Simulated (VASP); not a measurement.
# Band edges against the vacuum: Ge(110)

Where do the bulk band edges lie against the vacuum outside Ge(110)? The crystal is strained by -1 % in the plane, against this functional's own lattice.

Method: PBE; plane waves and PAW (Ge), in VASP 6.6.1.

## 1. Set-up

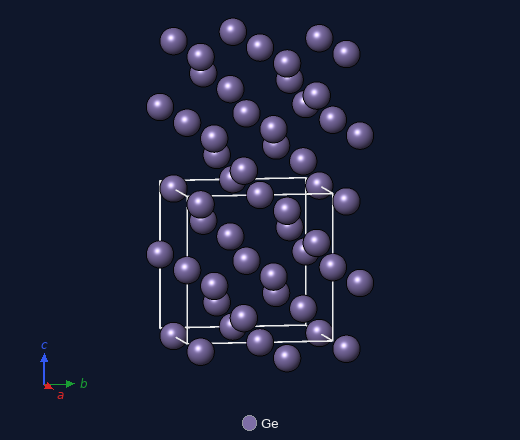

The starting structure, seen slightly off an axis (germanium purple). 2×1×2 cells are drawn. This picture shows the conventional cell, with its axes. Some periodic images of atoms are drawn too.

## 2. Relax the host again, on a new basis

The volume changed by more than 5 %, so the plane waves of the start no longer fit; a second relaxation removes that error.

Input file INCAR:

```
SYSTEM = Ge
PREC = Accurate
ENCUT = 350
EDIFF = 1E-06
NELM = 120
ISMEAR = 0
SIGMA = 0.03
LREAL = .FALSE.
ALGO = Normal
GGA = PE
NBANDS = 10
LORBIT = 11
LWAVE = .FALSE.
LCHARG = .FALSE.
KPAR = 4
IBRION = 2
NSW = 30
ISIF = 3
EDIFFG = -0.02
POTIM = 0.4
```

Input file POSCAR:

```
Ge
1.0
    0.0000000000      2.8944896624      2.8944896624
    2.8944896624      0.0000000000      2.8944896624
    2.8944896624      2.8944896624      0.0000000000
Ge
2
Direct
    0.0000000000      0.0000000000      0.0000000000
    0.2500000000      0.2500000000      0.2500000000
```

Input file KPOINTS:

```
Automatic mesh
0
Gamma
6 6 6
0 0 0
```

Potentials, in the order of the species: Ge (PBE family, release 64).

Run with:

```console
$ mpirun -np 4 vasp_std
```

Log:

```text
[banner, memory and clock lines left out]
running    4 mpi-ranks, on    1 nodes
 distrk:  each k-point on    1 cores,    4 groups
 distr:  one band on    1 cores,    1 groups

 POSCAR found type information on POSCAR Ge
 POSCAR found :  1 types and       2 ions
 LDA part: xc-table for (Slater+PW92), standard interpolation
 POSCAR, INCAR and KPOINTS ok, starting setup
 FFT: planning ... GRIDC
 FFT: planning ... GRID_SOFT
 FFT: planning ... GRID
 WAVECAR not read
 entering main loop
       N       E                     dE             d eps       ncg     rms          rms(c)
DAV:   1     0.774613425378E+01    0.77461E+01   -0.25986E+03   320   0.482E+02
DAV:   2    -0.855775718602E+01   -0.16304E+02   -0.15919E+02   484   0.734E+01
DAV:   3    -0.901287609050E+01   -0.45512E+00   -0.45421E+00   386   0.123E+01
DAV:   4    -0.901450680379E+01   -0.16307E-02   -0.16288E-02   380   0.797E-01
DAV:   5    -0.901450905317E+01   -0.22494E-05   -0.22493E-05   374   0.317E-02    0.283E+00
DAV:   6    -0.896325534945E+01    0.51254E-01   -0.22928E-02   350   0.783E-01    0.173E+00
DAV:   7    -0.893975201312E+01    0.23503E-01   -0.49864E-02   338   0.119E+00    0.109E-01
DAV:   8    -0.894094943440E+01   -0.11974E-02   -0.16495E-03   358   0.206E-01    0.273E-02
DAV:   9    -0.894112714980E+01   -0.17772E-03   -0.17391E-04   388   0.781E-02    0.177E-02
DAV:  10    -0.894113420062E+01   -0.70508E-05   -0.25624E-05   342   0.303E-02    0.550E-03
DAV:  11    -0.894113442623E+01   -0.22561E-06   -0.49759E-07   334   0.369E-03
   1 F= -.89411344E+01 E0= -.89409247E+01  d E =-.894113E+01
 curvature:   0.00 expect dE= 0.000E+00 dE for cont linesearch  0.000E+00
 trial: gam= 0.00000 g(F)=  0.680E-49 g(S)=  0.624E-07 ort = 0.000E+00 (trialstep = 0.100E+01)
 search vector abs. value=  0.625E-07
 reached required accuracy - stopping structural energy minimisation
```

It took 4.8 s on 4 MPI ranks of AMD EPYC 7571, shared host; peak memory 0.47 GiB.

The logs omit lines about the potential files and the build; timing stands in the text.

From OUTCAR (step 2):

```text
ion  position               nearest neighbor table
   1  0.000  0.000  0.000-   2 2.51   2 2.51   2 2.51   2 2.51
   2  0.250  0.250  0.250-   1 2.51   1 2.51   1 2.51   1 2.51

  LATTYP: Found a face centered cubic cell.
 ALAT       =     5.7889793248

 Subroutine GETGRP returns: Found 48 space group operations
 (whereof 24 operations were pure point group operations)

The static configuration has the point symmetry T_d .
 The point group associated with its full space group is O_h .

 Found     16 irreducible k-points:

   k-points           NKPTS =     16   k-points in BZ     NKDIM =     16   number of bands    NBANDS=     10

   dimension x,y,z NGX =    28 NGY =   28 NGZ =   28
   dimension x,y,z NGXF=    56 NGYF=   56 NGZF=   56

   ENCUT  =  350.0 eV  25.72 Ry    5.07 a.u.   6.24  6.24  6.24*2*pi/ulx,y,z

   NELECT =       8.0000    total number of electrons

 k-points in reciprocal lattice and weights: Automatic mesh
   0.00000000  0.00000000  0.00000000       0.005
   0.16666667  0.00000000  0.00000000       0.037
   0.33333333  0.00000000  0.00000000       0.037
   0.50000000  0.00000000  0.00000000       0.019
   0.16666667  0.16666667  0.00000000       0.028
   0.33333333  0.16666667  0.00000000       0.111
   0.50000000  0.16666667  0.00000000       0.111
  -0.33333333  0.16666667  0.00000000       0.111
  -0.16666667  0.16666667  0.00000000       0.056
[...]
-0.33333333  0.33333333  0.16666667       0.111
  -0.33333333  0.50000000  0.16666667       0.056

 average (electrostatic) potential at core
       1 -33.5159       2 -33.5159

 E-fermi :   3.1840

 k-point     1 :       0.0000    0.0000    0.0000
  band No.  band energies     occupation
      1      -9.0643      2.00000
      2       2.6519      2.00000
      3       3.2097      0.22683
      4       3.2097      0.22683
      5       3.2097      0.22683
      6       5.7074      0.00000
      7       5.7074      0.00000
    ...

 k-point     2 :       0.1667    0.0000    0.0000
  band No.  band energies     occupation
      1      -8.7506      2.00000
      2      -0.0071      2.00000
      3       2.7281      2.00000
      4       2.7281      2.00000
      5       3.9067      0.00000
      6       6.3505      0.00000
      7       6.3505      0.00000
      8       7.0845      0.00000
      9      10.7890      0.00000
    ...

 k-point     3 :       0.3333    0.0000    0.0000
  band No.  band energies     occupation
      1      -7.8871      2.00000
      2      -2.7136      2.00000
      3       2.1239      2.00000
      4       2.1239      2.00000
      5       3.4072      0.00000
      6       6.8870      0.00000
      7       6.8870      0.00000
      8       9.8625      0.00000
      9      10.8723      0.00000
    ...

  Total       -0.0010379     -0.0010379     -0.0010379      0.0000000      0.0000000     -0.0000000
  in kB       -0.0342860     -0.0342860     -0.0342860      0.0000000      0.0000000     -0.0000000
  external PRESSURE =      -0.0342860 kB  Pullay stress =       0.0000000 kB

  energy-cutoff  :      350.00
  volume of cell :       48.50
      direct lattice vectors                 reciprocal lattice vectors
     0.000000000  2.894489662  2.894489662    -0.172742023  0.172742023  0.172742023
     2.894489662  0.000000000  2.894489662     0.172742023 -0.172742023  0.172742023
     2.894489662  2.894489662  0.000000000     0.172742023  0.172742023 -0.172742023

 POSITION                                       TOTAL-FORCE (eV/Angst)
 -----------------------------------------------------------------------------------
      0.00000      0.00000      0.00000        -0.000000     -0.000000      0.000000
      1.44724      1.44724      1.44724         0.000000      0.000000     -0.000000
 -----------------------------------------------------------------------------------
    total drift:                                0.000000      0.000000     -0.000000

  FREE ENERGIE OF THE ION-ELECTRON SYSTEM (eV)
  ---------------------------------------------------
  free  energy   TOTEN  =        -8.9411344262 eV

  energy  without entropy=       -8.9407148877  energy(sigma->0) =       -8.94092466

 reached required accuracy - stopping structural energy minimisation

 total charge
# of ion       s       p       d       tot
------------------------------------------
    1        1.136   1.196   0.052   2.385
    2        1.136   1.196   0.052   2.385
--------------------------------------------------
tot          2.273   2.392   0.105   4.770

[... 3 further parts left out ...]
```

CONTCAR:

```
Ge
   1.00000000000000
     0.0000000000000000    2.8944896623999998    2.8944896623999998
     2.8944896623999998    0.0000000000000000    2.8944896623999998
     2.8944896623999998    2.8944896623999998    0.0000000000000000
  Ge
     2
Direct
     0.0000000000000000    0.0000000000000000    0.0000000000000000
     0.2500000000000000    0.2500000000000000    0.2500000000000000
```

The data set Ge keeps the semicore shell frozen, which is cheaper and a little less accurate. The run keeps the 48 symmetry operations of its start, so it cannot find a distortion of lower symmetry.

Little changed from the start: no atom moved by 0.005 Å and no cell edge by 0.1 %.

This step gave:

```yaml
electronic_cycles: 11
electrons: 8
free_energy_toten: -8.941 eV
energy_at_zero_smearing: -8.941 eV
fermi_energy: 3.184 eV
```

The start already met the threshold, so nothing moved.

## 3. Band edges of the bulk

A static run of the unstrained bulk, for comparison; the line-up uses the strained bulk below.

Input file INCAR:

```
SYSTEM = Ge
PREC = Normal
ENCUT = 320
EDIFF = 1E-06
NELM = 120
ISMEAR = 0
SIGMA = 0.03
LREAL = .FALSE.
ALGO = Normal
GGA = PE
NBANDS = 10
LORBIT = 11
LWAVE = .FALSE.
LCHARG = .FALSE.
KPAR = 4
```

POSCAR is that of step 2.

Input file KPOINTS:

```
Automatic mesh
0
Gamma
13 13 13
0 0 0
```

Run with:

```console
$ mpirun -np 4 vasp_std
```

Log:

```text
[... set-up lines as in an earlier step ...]
 entering main loop
       N       E                     dE             d eps       ncg     rms          rms(c)
DAV:   1     0.786201675382E+01    0.78620E+01   -0.24286E+03  1688   0.442E+02
DAV:   2    -0.856396918743E+01   -0.16426E+02   -0.15491E+02  2326   0.712E+01
DAV:   3    -0.905295235384E+01   -0.48898E+00   -0.48817E+00  2028   0.125E+01
DAV:   4    -0.905454747108E+01   -0.15951E-02   -0.15950E-02  2052   0.770E-01
DAV:   5    -0.905454980499E+01   -0.23339E-05   -0.23343E-05  1964   0.300E-02    0.280E+00
DAV:   6    -0.900548810754E+01    0.49062E-01   -0.21883E-02  1836   0.761E-01    0.171E+00
DAV:   7    -0.898250587118E+01    0.22982E-01   -0.48518E-02  1882   0.117E+00    0.107E-01
DAV:   8    -0.898364738226E+01   -0.11415E-02   -0.15805E-03  1830   0.203E-01    0.268E-02
DAV:   9    -0.898380670091E+01   -0.15932E-03   -0.15270E-04  2078   0.726E-02    0.151E-02
DAV:  10    -0.898381404297E+01   -0.73421E-05   -0.23761E-05  1836   0.291E-02    0.455E-03
DAV:  11    -0.898381438157E+01   -0.33861E-06   -0.27282E-07  1770   0.287E-03
   1 F= -.89838144E+01 E0= -.89837867E+01  d E =-.553096E-04
```

The job ended after 5.2 s (4 MPI ranks; peak memory 0.4 GiB).

From OUTCAR (step 3):

```text
 Found     84 irreducible k-points:

   k-points           NKPTS =     84   k-points in BZ     NKDIM =     84   number of bands    NBANDS=     10

   dimension x,y,z NGX =    18 NGY =   18 NGZ =   18
   dimension x,y,z NGXF=    36 NGYF=   36 NGZF=   36

   ENCUT  =  320.0 eV  23.52 Ry    4.85 a.u.   5.97  5.97  5.97*2*pi/ulx,y,z

   NELECT =       8.0000    total number of electrons

 E-fermi :   3.1761

 k-point     1 :       0.0000    0.0000    0.0000
  band No.  band energies     occupation
      1      -9.0716      2.00000
      2       2.6426      2.00000
      3       3.2019      0.22401
      4       3.2019      0.22401
      5       3.2019      0.22399
      6       5.7025      0.00000
      7       5.7025      0.00000
    ...

 k-point     2 :       0.0769    0.0000    0.0000
  band No.  band energies     occupation
      1      -9.0041      2.00000
      2       1.5900      2.00000
      3       3.0699      2.00000
      4       3.0699      2.00000
      5       3.8171      0.00000
      6       5.8796      0.00000
      7       5.8796      0.00000
      8       5.9746      0.00000
      9       9.8119      0.00000
    ...

  Total       -0.0568242     -0.0568242     -0.0568242      0.0000000      0.0000000      0.0000000
  in kB       -1.8771454     -1.8771454     -1.8771454      0.0000000      0.0000000      0.0000000
  external PRESSURE =      -1.8771454 kB  Pullay stress =       0.0000000 kB

  energy-cutoff  :      320.00
  volume of cell :       48.50
      direct lattice vectors                 reciprocal lattice vectors
     0.000000000  2.894489662  2.894489662    -0.172742023  0.172742023  0.172742023
     2.894489662  0.000000000  2.894489662     0.172742023 -0.172742023  0.172742023
     2.894489662  2.894489662  0.000000000     0.172742023  0.172742023 -0.172742023

 POSITION                                       TOTAL-FORCE (eV/Angst)
 -----------------------------------------------------------------------------------
      0.00000      0.00000      0.00000         0.000000      0.000000      0.000000
      1.44724      1.44724      1.44724        -0.000000     -0.000000     -0.000000
 -----------------------------------------------------------------------------------
    total drift:                               -0.000000     -0.000000     -0.000000

  FREE ENERGIE OF THE ION-ELECTRON SYSTEM (eV)
  ---------------------------------------------------
  free  energy   TOTEN  =        -8.9838143816 eV

  energy  without entropy=       -8.9837590719  energy(sigma->0) =       -8.98378673

 total charge
# of ion       s       p       d       tot
------------------------------------------
    1        1.138   1.193   0.053   2.383
    2        1.138   1.193   0.053   2.383
--------------------------------------------------
tot          2.276   2.385   0.105   4.766

[... 4 parts as in an earlier step ...]

[... 6 further parts left out ...]
```

Numbers from this step:

| Property | Result |
| --- | --- |
| free energy (TOTEN) | -8.984 eV |
| Fermi energy | 3.176 eV |
| metallic | yes |

The run ends at a pressure of -0.19 GPa.

(Part 1 of 4 ends here.)

[Lines on the potential files, build, host, timing and source positions are cut from VASP's logs without a mark.]

[Logs are printed without paths, hosts, clocks, repeated set-up lines and the standing remarks that a program may print on its own settings, such as how far it seeks lower states.]

[Hosts, paths, dates, database ids (printed as entryN), source tags and the programs' standing remarks are cut or masked in the printed files.]

[Runs that stopped without an error message from VASP are left out.]

[In band tables of VASP the shares of atoms and orbitals are scaled to a sum of 1 inside the atoms' spheres.]
